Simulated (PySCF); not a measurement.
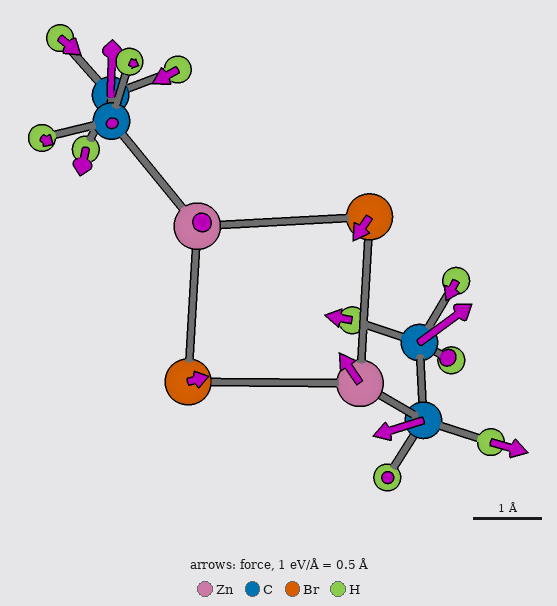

Starting geometry of C4H10Br2Zn2 with the computed forces as purple arrows. The picture is a ball-and-stick view, seen from a free direction.

The start comes from GFN2-xTB. Its atoms were then displaced at random by about 0.03 Å.

Level of theory: PySCF 2.14.0, density-fitted response routines, PBE0-D3(BJ)/def2-SVP geometry optimisation, gas phase. 

Q: Is this structure relaxed? If not, where do the atoms go?

A: It isn't relaxed: the largest force vector, on a C atom, is 2.40 eV/Å. The final displacements have little in common with the starting forces (cosine between the two patterns 0.14). After 21 geometry steps the energy has fallen by 20.3 kcal/mol. An H atom moves most after the best rigid fit: 0.91 Å. By element the largest moves are H 0.91 Å, Zn 0.70 Å, C 0.67 Å, Br 0.46 Å. Near-neighbour distances that change, for instance: Br–Zn 2.704 → 2.467 Å, Br–Zn 2.678 → 2.474 Å, Br–Zn 2.685 → 2.501 Å, Br–Zn 2.562 → 2.480 Å. Bond angles that change, for instance: C–Zn–Br 121.3° → 136.5°, Zn–Br–Zn 95.0° → 84.6°, Br–Zn–Br 85.7° → 93.9°.

The PBE0-D3(BJ)/def2-SVP geometry optimisation behind this (18 atoms in its input) needed 11 min on 2 threads of AMD EPYC 7R43, with a peak memory of 1.8 GiB. The host was shared with other jobs.
